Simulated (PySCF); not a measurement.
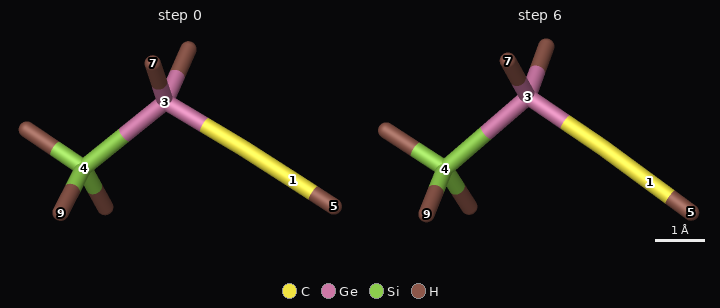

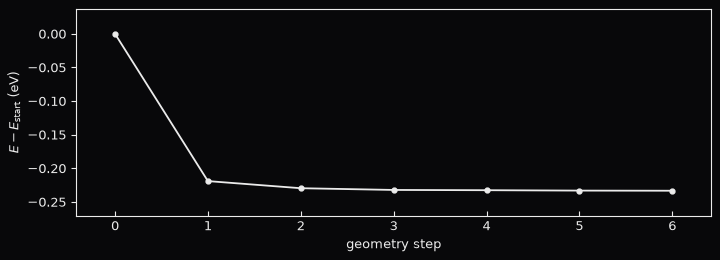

First and last geometry of a relaxation of C2H6GeSi, with the history of the run. A stick model, seen at a tilt.

The start comes from GFN2-xTB. Its atoms were then displaced at random by about 0.01 Å.

Level of theory: PySCF, PBE0-D3(BJ)/def2-SVP geometry optimisation, gas phase. 

**What do the curves and the structures tell?**

It converged. Over 6 geometry steps the energy falls by 0.233 eV. An H atom moves most after the best rigid fit: 0.14 Å. Largest moves by element: H 0.14 Å, Ge 0.12 Å, C 0.08 Å, Si 0.03 Å. Some distances before and after: Ge–Si 2.286 → 2.383 Å, C–H 1.022 → 1.076 Å, Ge–H 1.511 → 1.539 Å, H–Si 1.471 → 1.495 Å. Among the angles between lasting bonds that change: H–Ge–H 102.4° → 109.1°, Si–Ge–H 116.9° → 111.6°, C–Ge–Si 113.0° → 107.8°.

```tsv
step	E − E(0), eV
0	0.0000
1	-0.2190
2	-0.2296
3	-0.2321
4	-0.2325
5	-0.2331
6	-0.2333
```

Timing: the PBE0-D3(BJ)/def2-SVP geometry optimisation behind this (10 atoms in its input) took 33 s on one thread of Arm Neoverse V1, with a peak memory of 0.44 GiB. The host was shared with other jobs.
